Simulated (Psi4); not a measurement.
**Run report: C₂H₅S, single-point calculation (part 1 of 2)**

C₂H₅S, multiplicity 2, computed with M06-L/aug-cc-pVDZ, UKS (Psi4 1.11).

The geometry comes from this level: GFN2-xTB.

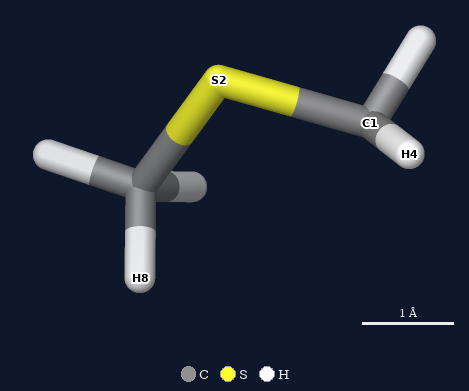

**Figure 1.** The input geometry (stick view, seen at a tilt; atoms are numbered from 1 in the order of the input).

Input file (calc.inp)
```
memory 1.6 GB

molecule m {
  0 2
  C
  S 1 r2
  C 2 r3 1 a3
  H 1 r4 2 a4 3 d4
  H 1 r5 4 a5 2 d5
  H 3 r6 2 a6 1 d6
  H 3 r7 6 a7 2 d7
  H 3 r8 6 a8 7 d8

  r2 = 1.758286
  r3 = 1.868434
  a3 = 99.23902
  r4 = 1.108153
  a4 = 107.75875
  d4 = -121.41893
  r5 = 1.107998
  a5 = 107.1775
  d5 = 115.3774
  r6 = 1.087094
  a6 = 108.00805
  d6 = -43.60211
  r7 = 1.089145
  a7 = 110.77739
  d7 = 119.01842
  r8 = 1.089831
  a8 = 109.56451
  d8 = 121.57253
  symmetry c1
  no_reorient
  no_com
}

set globals {
  basis                aug-cc-pVDZ
  reference            uks
  puream               true
  e_convergence        1e-09
  d_convergence        1e-08
  scf_type             pk
  dft_radial_points    99
  dft_spherical_points 590
  maxiter              200
}

energy_value, wavefunction = energy("m06-l", return_wfn=True)
oeprop(wavefunction, "MULLIKEN_CHARGES", "QUADRUPOLE", "WIBERG_LOWDIN_INDICES", title="M06-L")
print_variables()
```

Run on 1 thread of Intel Xeon (Granite Rapids), 16 GiB of memory available, shared host.

Command:
```bash
psi4 calc.inp calc.out -n 1
```

Log
```
Psi4 1.11 release

   => Loading Basis Set <=

    Name: AUG-CC-PVDZ
    Role: ORBITAL
    Keyword: BASIS

         ---------------------------------------------------------
                                   SCF
                              UKS Reference
                        1 Threads,   1525 MiB Core
         ---------------------------------------------------------

  ==> Geometry <==

    Molecular point group: c1
    Full point group: C1

    Geometry (in Angstrom), charge = 0, multiplicity = 2:

       Center              X                  Y                   Z               Mass
    ------------   -----------------  -----------------  -----------------  -----------------
         C           -0.000224179083     0.452620788803    -1.419784832609    12.000000000000
         S           -0.000224179083     0.452620788803     0.338501167391    31.972071174400
         C           -0.000224179083    -1.391574302194     0.638484631428    12.000000000000
         H            0.900387795121     1.002765188082    -1.757782293063     1.007825032230
         H           -0.882833380272     1.034227235503    -1.752041521236     1.007825032230
         H           -0.713208449467    -1.843488862267    -0.046497138705     1.007825032230
         H           -0.286343326631    -1.578289091565     1.672655918915     1.007825032230
         H            0.994447704474    -1.794121335020     0.447918792445     1.007825032230

  Running in c1 symmetry.

  Rotational constants: A =      0.66199  B =      0.25381  C =      0.19718 [cm^-1]
  Rotational constants: A =  19845.91234  B =   7609.13687  C =   5911.29478 [MHz]
  Nuclear repulsion =  101.903580669426574

  Charge       = 0
  Multiplicity = 2
  Electrons    = 33
  Nalpha       = 17
  Nbeta        = 16

  ==> Algorithm <==

  SCF Algorithm Type is PK.
  DIIS enabled.
  MOM disabled.
  Fractional occupation disabled.
  Guess Type is SAD.
  Energy threshold   = 1.00e-09
  Density threshold  = 1.00e-08
  Integral threshold = 1.00e-12

  ==> Primary Basis <==

  Basis Set: AUG-CC-PVDZ
    Blend: AUG-CC-PVDZ
    Number of shells: 54
    Number of basis functions: 118
    Number of Cartesian functions: 124
    Spherical Harmonics?: true
    Max angular momentum: 2

  ==> DFT Potential <==

   => LibXC <=

    Version 7.1.2

   => Composite Functional: M06-L <=

    M06-L Meta-GGA XC Functional

    Deriv               =              1
    GGA                 =           TRUE
    Meta                =           TRUE

    Exchange Hybrid     =          FALSE
    MP2 Hybrid          =          FALSE

   => Exchange Functionals <=

    1.0000   XC_MGGA_X_M06_L

   => Correlation Functionals <=

    1.0000   XC_MGGA_C_M06_L

   => LibXC Density Thresholds  <==

    XC_MGGA_C_M06_L:  1.00E-12
    XC_MGGA_X_M06_L:  1.00E-15

   => Molecular Quadrature <=

    Radial Scheme          =       TREUTLER
    Pruning Scheme         =           NONE
    Nuclear Scheme         =       TREUTLER

    Blocking Scheme        =         OCTREE
    BS radius alpha        =              1
    Pruning alpha          =              1
    Radial Points          =             99
    Spherical Points       =            590
    Total Points           =         448311
    Total Blocks           =           3238
    Max Points             =            256
    Max Functions          =            118
    Weights Tolerance      =       1.00E-15

  ==> Integral Setup <==

  Using in-core PK algorithm.
   Calculation information:
      Number of atoms:                   8
      Number of AO shells:              54
      Number of primitives:            138
      Number of atomic orbitals:       124
      Number of basis functions:       118

      Integral cutoff                 1.00e-12
      Number of threads:                 1

  Performing in-core PK
  Using 49301462 doubles for integral storage.
  We computed 1102142 shell quartets total.
  Whereas there are 1103355 unique shell quartets.

  ==> DiskJK: Disk-Based J/K Matrices <==

    J tasked:                  Yes
    K tasked:                   No
    wK tasked:                  No
    Memory [MiB]:             1029
    Schwarz Cutoff:          1E-12

  Cached 3.1% of DFT collocation blocks in 0.101 [GiB].

  Minimum eigenvalue in the overlap matrix is 4.5818650740E-04.
  Reciprocal condition number of the overlap matrix is 4.5039279506E-05.
    Using symmetric orthogonalization.

  ==> Pre-Iterations <==

  SCF Guess: Superposition of Atomic Densities via on-the-fly atomic UHF (no occupation information).

   -------------------------
    Irrep   Nso     Nmo
   -------------------------
     A        118     118
   -------------------------
    Total     118     118
   -------------------------

  ==> Iterations <==

                        Total Energy        Delta E     RMS |[F,P]|

   @UKS iter SAD:  -476.71592904932555   -4.76716e+02   0.00000e+00
   @UKS iter   1:  -476.68672461121065    2.92044e-02   8.65786e-03 DIIS/ADIIS
   @UKS iter   2:  -475.09074200173893    1.59598e+00   1.36116e-02 DIIS/ADIIS
   @UKS iter   3:  -477.27837648457756   -2.18763e+00   1.92531e-03 DIIS/ADIIS
   @UKS iter   4:  -477.30117937833296   -2.28029e-02   1.34283e-03 DIIS/ADIIS
   @UKS iter   5:  -477.31583605697767   -1.46567e-02   4.41999e-04 DIIS/ADIIS
   @UKS iter   6:  -477.31746278071591   -1.62672e-03   2.11461e-04 DIIS/ADIIS
   @UKS iter   7:  -477.31796172025156   -4.98940e-04   4.38826e-05 DIIS
   @UKS iter   8:  -477.31799436134213   -3.26411e-05   2.63744e-05 DIIS
   @UKS iter   9:  -477.31800308639066   -8.72505e-06   7.92030e-06 DIIS
   @UKS iter  10:  -477.31800388952320   -8.03133e-07   2.61629e-06 DIIS
   @UKS iter  11:  -477.31800398522336   -9.57002e-08   8.39718e-07 DIIS
   @UKS iter  12:  -477.31800399492948   -9.70613e-09   3.56439e-07 DIIS
   @UKS iter  13:  -477.31800399642373   -1.49424e-09   1.58509e-07 DIIS
   @UKS iter  14:  -477.31800399666520   -2.41471e-10   3.98156e-08 DIIS
   @UKS iter  15:  -477.31800399668100   -1.58025e-11   1.10276e-08 DIIS
   @UKS iter  16:  -477.31800399668180   -7.95808e-13   6.15867e-09 DIIS
  Energy and wave function converged.

  ==> Post-Iterations <==

   Electrons on quadrature grid:
      Nalpha   =   17.0000003954 ; deviation = 3.954e-07
      Nbeta    =   16.0000004100 ; deviation = 4.100e-07
      Ntotal   =   33.0000008054 ; deviation = 8.054e-07

   @Spin Contamination Metric:   6.744738371E-03
   @S^2 Expected:                7.500000000E-01
   @S^2 Observed:                7.567447384E-01
   @S   Expected:                5.000000000E-01
   @S   Observed:                5.000000000E-01

    Orbital Energies [Eh]
    ---------------------

    Alpha Occupied:

       1A    -88.543277     2A    -10.109884     3A    -10.089156
       4A     -7.894266     5A     -5.805866     6A     -5.802797
       7A     -5.793218     8A     -0.766036     9A     -0.672610
      10A     -0.557136    11A     -0.406927    12A     -0.405171
      13A     -0.380102    14A     -0.355811    15A     -0.327036
      16A     -0.233163    17A     -0.195316

    Alpha Virtual:

      18A     -0.010406    19A     -0.003166    20A      0.013850
      21A      0.015748    22A      0.026686    23A      0.035290
      24A      0.037681    25A      0.057496    26A      0.071406
      27A      0.081577    28A      0.092061    29A      0.110988
      30A      0.113893    31A      0.123028    32A      0.125900
      33A      0.130502    34A      0.131538    35A      0.137277
      36A      0.141046    37A      0.155370    38A      0.170789
      39A      0.208389    40A      0.238109    41A      0.257143
      42A      0.273232    43A      0.274130    44A      0.287632
      45A      0.308579    46A      0.323250    47A      0.342359
      48A      0.348562    49A      0.357427    50A      0.379828
      51A      0.406013    52A      0.409376    53A      0.424212
      54A      0.432063    55A      0.446788    56A      0.452086
      57A      0.473031    58A      0.480311    59A      0.485285
      60A      0.501159    61A      0.515118    62A      0.527430
      63A      0.540299    64A      0.557605    65A      0.578239
      66A      0.582186    67A      0.593524    68A      0.616150
      69A      0.631532    70A      0.663980    71A      0.686887
      72A      0.755971    73A      0.764321    74A      0.786587
      75A      0.820611    76A      0.829659    77A      0.854699
      78A      0.894762    79A      0.934642    80A      0.968031
      81A      0.970940    82A      0.995135    83A      1.038713
      84A      1.050605    85A      1.070663    86A      1.127939
      87A      1.206793    88A      1.230233    89A      1.293033
      90A      1.299618    91A      1.382973    92A      1.414911
      93A      1.506483    94A      1.525236    95A      1.543226
      96A      1.593980    97A      1.619243    98A      1.733992
      99A      1.788492   100A      1.805150   101A      1.835073
     102A      1.872417   103A      1.885584   104A      1.910954
     105A      1.926227   106A      1.962941   107A      1.992524
     108A      2.007743   109A      2.080403   110A      2.208372
     111A      2.279839   112A      2.303266   113A      2.313956
     114A      2.531895   115A      2.567121   116A      2.579686
     117A      2.618977   118A      2.657826

    Beta Occupied:

       1A    -88.543152     2A    -10.096341     3A    -10.087806
       4A     -7.894133     5A     -5.805878     6A     -5.802261
       7A     -5.793037     8A     -0.753346     9A     -0.655273
      10A     -0.538722    11A     -0.401700    12A     -0.397485
      13A     -0.370980    14A     -0.343754    15A     -0.309027
      16A     -0.193318

    Beta Virtual:

      17A     -0.122652    18A      0.000708    19A      0.004743
      20A      0.021922    21A      0.025672    22A      0.035980
      23A      0.041564    24A      0.045137    25A      0.077107
      26A      0.082675    27A      0.088116    28A      0.107691
      29A      0.109262    30A      0.123442    31A      0.124670
      32A      0.129715    33A      0.132798    34A      0.135945
      35A      0.143099    36A      0.150000    37A      0.159233
      38A      0.173565    39A      0.208601    40A      0.231034
      41A      0.256703    42A      0.274234    43A      0.276148
      44A      0.289967    45A      0.322913    46A      0.330293
      47A      0.344176    48A      0.357051    49A      0.360705
      50A      0.384075    51A      0.397978    52A      0.406153
      53A      0.428300    54A      0.442103    55A      0.444338
      56A      0.449016    57A      0.474256    58A      0.477088
      59A      0.482933    60A      0.501001    61A      0.521600
      62A      0.525765    63A      0.536829    64A      0.548421
      65A      0.577687    66A      0.580662    67A      0.586971
      68A      0.611560    69A      0.622345    70A      0.659608
      71A      0.686818    72A      0.751461    73A      0.759285
      74A      0.787553    75A      0.821871    76A      0.836850
      77A      0.850861    78A      0.890972    79A      0.929337
      80A      0.967109    81A      0.972433    82A      1.002326
      83A      1.043823    84A      1.052466    85A      1.066650
      86A      1.123693    87A      1.205979    88A      1.227905
      89A      1.288425    90A      1.292975    91A      1.375833
      92A      1.396295    93A      1.510253    94A      1.533252
      95A      1.541011    96A      1.600473    97A      1.614791
      98A      1.702306    99A      1.784922   100A      1.800515
     101A      1.834464   102A      1.876769   103A      1.878726
     104A      1.913419   105A      1.928074   106A      1.975232
     107A      2.002244   108A      2.019268   109A      2.086004
     110A      2.207416   111A      2.272351   112A      2.300992
     113A      2.310839   114A      2.489452   115A      2.521124
     116A      2.564805   117A      2.607403   118A      2.650082

    Final Occupation by Irrep:
              A
    DOCC [    16 ]
    SOCC [     1 ]
    NA   [    17 ]
    NB   [    16 ]
```

The Psi4 run behind this (8 atoms in its input) took 95 s on one thread of Intel Xeon 6975P-C (Granite Rapids). The machine was shared with other jobs.
